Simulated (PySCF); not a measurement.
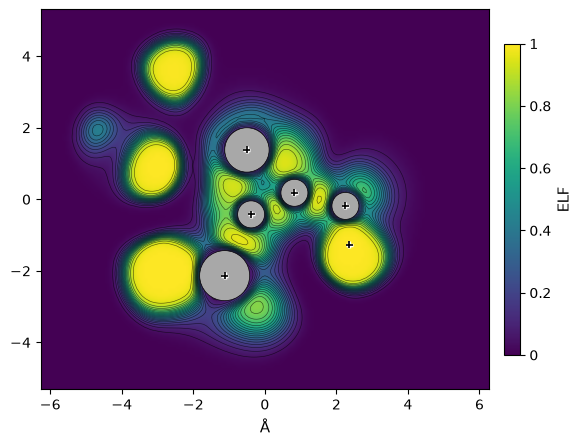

The electron localisation function on a plane through atoms (crosses mark nuclei in the plane; grey discs cover the cores).

Method: PySCF, PBE0/pcSseg-1, SCF density, gas phase, non-relativistic.

Candidates:
A. C7H9OPS
B. C6H13OPSi
C. C6H7N3O (SMILES O=Cc1cn(C2CC2)nn1)

**Which candidate gave the map?**

Candidate B: C6H13OPSi on the plane of atoms C6, C7 and H19, which holds P, C, Si and H. C–C (1.35 Å): the ELF peaks at about 0.90 between the atoms (localised, covalent bonding). C–P (1.79 Å): the ELF peaks at about 0.80 between the atoms: a covalent bond.

Timing: 3 timed runs behind this (PBE0/pcSseg-1 NMR shielding; inputs of 17 to 22 atoms) needed 48 to 66 s of wall time each, on one thread of Arm Neoverse V1. The hosts were shared with other jobs.
